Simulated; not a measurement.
A series of calculations on C$_{3}$H$_{9}$NSi

## 1. Relaxation

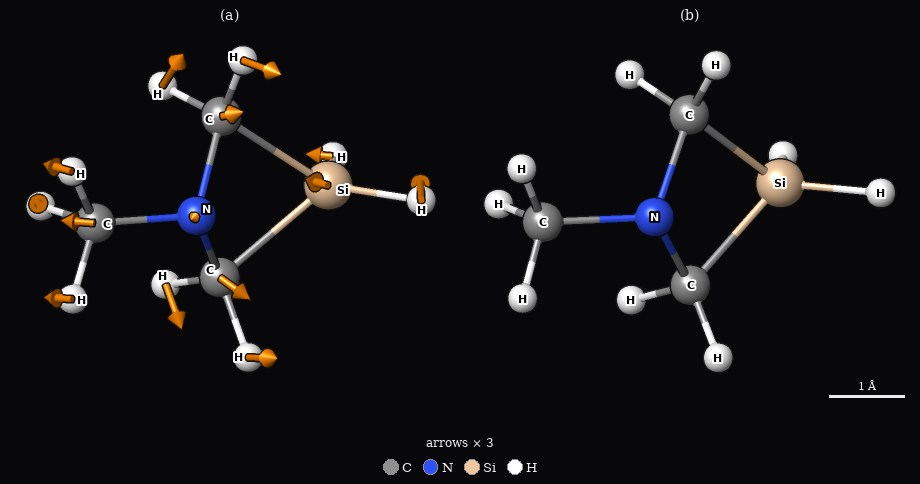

The structure of C$_{3}$H$_{9}$NSi before (left) and after (right) a relaxation, at one scale. The orange arrows give the displacements, 3 times their true length.

The picture is a ball-and-stick view, seen at a tilt.

The run was meant to prepare an end point of a later path (torsion) calculation, from a guessed geometry; whether the relaxed structure still is that end point isn't judged here.

These are results of an electronic-structure code, RKS B3LYP-D4/STO-3G, not measurements. Set-up: no spin polarisation; force threshold 0.015 eV/Å; at most 40 steps.

Summarise the run.

Answer. The largest move after the best rigid fit is that of an H atom, 0.32 Å. Largest moves by element: H 0.32 Å, C 0.19 Å, Si 0.17 Å, N 0.05 Å. Among the contacts that change: C–N 1.395 → 1.509 Å, H–Si 1.556 → 1.447 Å, C–N 1.468 → 1.545 Å, C–H 1.161 → 1.103 Å. Bond angles that change, for instance: Si–C–H 112.1° → 120.8°, H–Si–H 118.0° → 110.2°, C–Si–H 110.5° → 117.5°. Over 6 geometry steps the energy falls by 25.7 kcal/mol. Largest force component: 5.9 eV/Å at the start, 0.014 eV/Å at the end. The run took of the order of 22 core-seconds on a shared host.

Limits of the set-up: STO-3G is a minimal basis, so the numbers are rough.

## 2. Relaxation

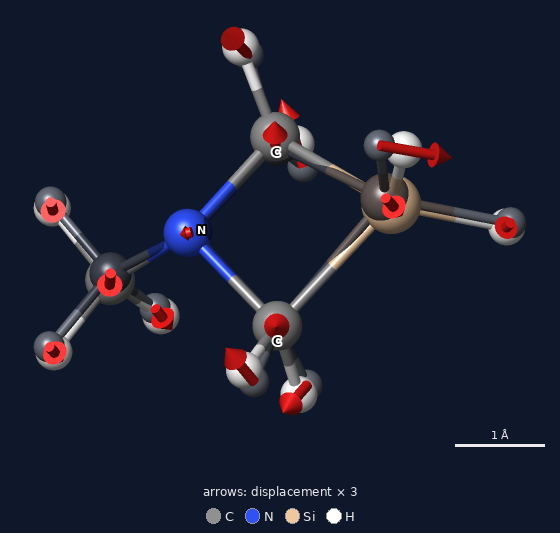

A relaxation of C3H9NSi. The starting structure is drawn faded, the final one solid; red arrows show the displacements, 3 times their true length. The two geometries are superimposed by the best rigid fit.

The picture is a ball-and-stick view, seen at a tilt.

The run was meant to prepare an end point of a later path (torsion) calculation, from a guessed geometry; whether the relaxed structure still is that end point isn't judged here.

Level of theory: RKS B3LYP-D4/STO-3G. Set-up: no spin polarisation; force threshold 0.015 eV/Å; at most 40 steps.

> Which element moves most?

Hydrogen: up to 0.31 Å, against 0.19 Å for carbon.

> What did the optimiser do to the structure, and how much energy did it gain?

An H atom moves most after the best rigid fit: 0.31 Å. By element the largest moves are H 0.31 Å, C 0.19 Å, Si 0.16 Å, N 0.05 Å. Near-neighbour distances that change, for instance: C–N 1.395 → 1.508 Å, H–Si 1.556 → 1.447 Å, C–N 1.468 → 1.544 Å, C–H 1.161 → 1.103 Å. Bond angles that change, for instance: Si–C–H 112.1° → 120.7°, H–Si–H 118.0° → 110.1°, N–C–H 115.9° → 108.8°. After 7 geometry steps the energy has fallen by 109.3 kJ/mol. Largest force component: 6.1 eV/Å at the start, 0.0075 eV/Å at the end.

Limits of the set-up: STO-3G is a minimal basis, so the numbers are rough.

## 3. Path

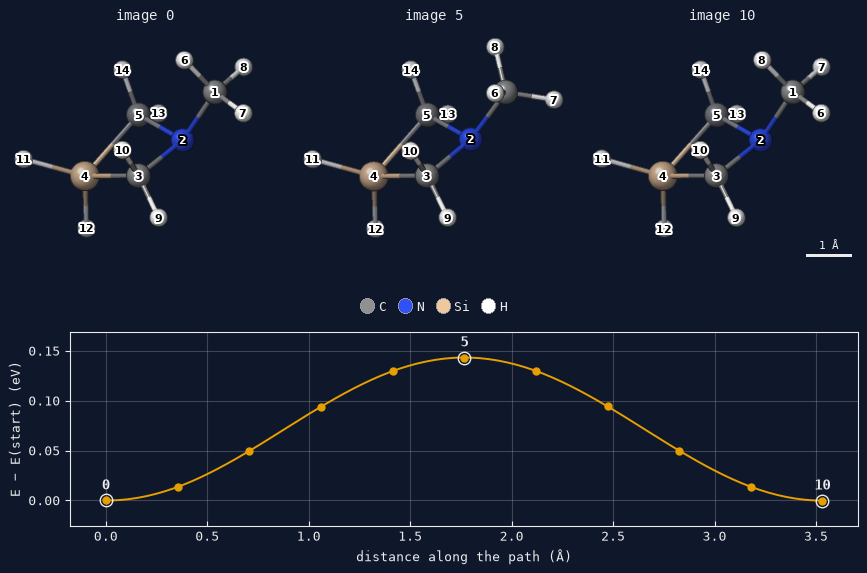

A nudged-elastic-band calculation for C3H9NSi. Images are numbered from 0 (start) to 10 (end). A ball-and-stick model, seen from a free direction.

Method: RKS B3LYP-D4/STO-3G.

Input
```yaml
crystal:
  periodic: [false, false, false]
  atoms:
    - { symbol: C, position_ang: [-0.520169, 1.745471, -0.336038] }
    - { symbol: "N", position_ang: [0.430221, 0.58761, -0.154142] }
    - { symbol: C, position_ang: [0.26397, -0.110898, 1.213858] }
    - { symbol: Si, position_ang: [0.508323, -1.762124, 0.34357] }
    - { symbol: C, position_ang: [0.105188, -0.602742, -1.083691] }
    - { symbol: H, position_ang: [-1.588175, 1.466118, -0.205751] }
    - { symbol: H, position_ang: [-0.271434, 2.529989, 0.400234] }
    - { symbol: H, position_ang: [-0.388185, 2.159021, -1.351407] }
    - { symbol: H, position_ang: [1.002318, 0.257041, 1.946687] }
    - { symbol: H, position_ang: [-0.748038, 0.018794, 1.644168] }
    - { symbol: H, position_ang: [-0.436872, -2.8187, 0.635418] }
    - { symbol: H, position_ang: [1.857057, -2.2813, 0.361512] }
    - { symbol: H, position_ang: [0.730353, -0.586313, -1.992863] }
    - { symbol: H, position_ang: [-0.957758, -0.631069, -1.392654] }
basis:
  gaussian: { orbitals: STO-3G }
hamiltonian:
  xc: b3lyp
  dispersion: d4
neb:
  order_check: false
  images: 9
  f_tol: 0.03
  max_iterations: 43
  initial_path: idpp
  final_atoms:
    - { symbol: C, position_ang: [-0.52300607, 1.75186799, -0.2974882] }
    - { symbol: "N", position_ang: [0.42875025, 0.60392331, -0.06997372] }
    - { symbol: C, position_ang: [0.12668746, -0.17503695, 1.22896498] }
    - { symbol: Si, position_ang: [0.50672681, -1.76928094, 0.30283693] }
    - { symbol: C, position_ang: [0.24653951, -0.53612669, -1.09572207] }
    - { symbol: H, position_ang: [-0.37790243, 2.49912588, 0.50254419] }
    - { symbol: H, position_ang: [-0.2884107, 2.22337892, -1.26820977] }
    - { symbol: H, position_ang: [-1.59201335, 1.44704259, -0.30398207] }
    - { symbol: H, position_ang: [0.77176381, 0.1612331, 2.05864476] }
    - { symbol: H, position_ang: [-0.92921119, -0.08729424, 1.55086186] }
    - { symbol: H, position_ang: [-0.44366498, -2.85370418, 0.42265849] }
    - { symbol: H, position_ang: [1.85415863, -2.27086911, 0.45036321] }
    - { symbol: H, position_ang: [0.97657129, -0.45691145, -1.91932685] }
    - { symbol: H, position_ang: [-0.77019003, -0.56645022, -1.53327074] }
```

Run as
```bash
dft run input.yaml --threads 1 --pin off --max-ram 2048MiB --backend cpu --events-out ev --progress --plain --runs-dir out
```

### Read off the barrier and say what moves.

The barrier is about 0.143 eV in both directions, with image 5 at the top; the ends have the same energy. The motion is a rotation about the C1–N2 bond by about 120°. No bond forms or breaks between the ends. Among the angles between lasting bonds that change up to the highest image: N2–C1–H6 113.5° → 111.1°, N2–C1–H8 108.8° → 111.1°. The band is converged. At the top, the vibrational analysis gives one imaginary mode (234i cm⁻¹), as a transition state must have.

Limits of the set-up: STO-3G is a minimal basis, so the numbers are rough.

The run took about 120 core-seconds on a shared host.
